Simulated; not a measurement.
# blue phosphorene under 1T-ZrO2, AB: gap against displacement field D/eps0, fitted and tested on a withheld row

System: blue phosphorene under 1T-ZrO2, AB, 2 P, 2 O and 1 Zr in the cell. Cell as run: a = 3.236, b = 3.236, c = 42.666 Å, angles 90.0, 90.0, 120.0°, 5 atoms. From the study “The stack of blue phosphorene under 1T-ZrO2, shifted by a third of the diagonal between two gates”.

Method: plane-wave DFT, LDA, built-in PAW; response to a displacement field between two gates. The program's warnings: xc potential rough in thin density. Spin-orbit coupling is left out.

The smaller of the gaps on the path and on the k-mesh, counted as 0 under 0.03 eV.

The table, with one value held back:

| displacement field D/eps0 (V/nm) | gap (eV) |
| --- | --- |
| -3.619 | 1.7962 |
| -1.8095 | 1.7960 |
| 0 | ? |
| 1.8095 | 1.7907 |
| 3.619 | 1.7858 |
| 5.4285 | 1.7794 |

Q: Fit the rows given and predict the gap at displacement field D/eps0 = 0 V/nm.

**Law.** A field shifts band edges to first order where they sit on different layers and to second order through mixing, so the gap is fitted as a parabola in the field. In symbols, E_g = c0 + c1 D + c2 D², with gap in eV.

**Fit.** Least squares on 5 rows gives c0 = 1.7941, c1 = -0.0014388 and c2 = -2.3451e-4.

| displacement field D/eps0 (V/nm) | computed | fit | computed − fit |
| --- | --- | --- | --- |
| -3.619 | 1.7962 | 1.79624 | -0.00004 |
| -1.8095 | 1.7960 | 1.79594 | 0.00006 |
| 1.8095 | 1.7907 | 1.79073 | -0.00003 |
| 3.619 | 1.7858 | 1.78582 | -0.00002 |
| 5.4285 | 1.7794 | 1.77938 | 0.00002 |

The linear term is -0.00144 eV per V/nm and the quadratic one -2.3e-4 eV per (V/nm)².

**Prediction.** At displacement field D/eps0 = 0 V/nm the law predicts 1.79410 eV. The computed value is 1.7941 eV, within one unit of its last digit of the prediction. The row lies between fitted rows, so this is an interpolation. The miss is of the size of the rounding of the printed values.

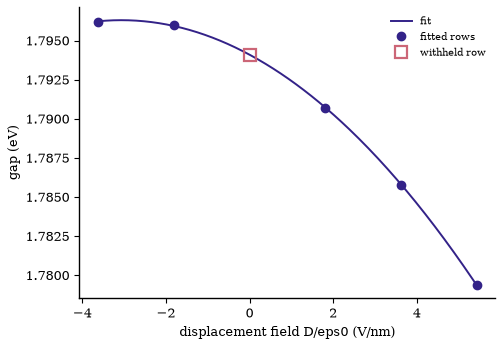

The rows, the fitted law and the withheld row.

Wall times in the study that this comes from, which may hold more runs than are used here (LDA, ZrP2O2, 5 atoms, k-mesh 54×54×1, cutoff 420 eV), all on 4 threads of Arm Neoverse V1, shared host:

| run | runs | wall time |
| --- | --- | --- |
| SCF, bands and DOS | 3 | 1.7 to 2 min each |
| SCF and bands | 3 | 1.9 to 2.1 min each |

[Hosts, paths, dates, database ids (printed as entryN), source tags and the programs' standing remarks are cut or masked in the printed files.]

[Maps of the electrostatic potential energy from the program leave out the sawtooth potential of an applied field or a dipole correction, so their vacuum need not be flat; planar profiles and work functions include it.]
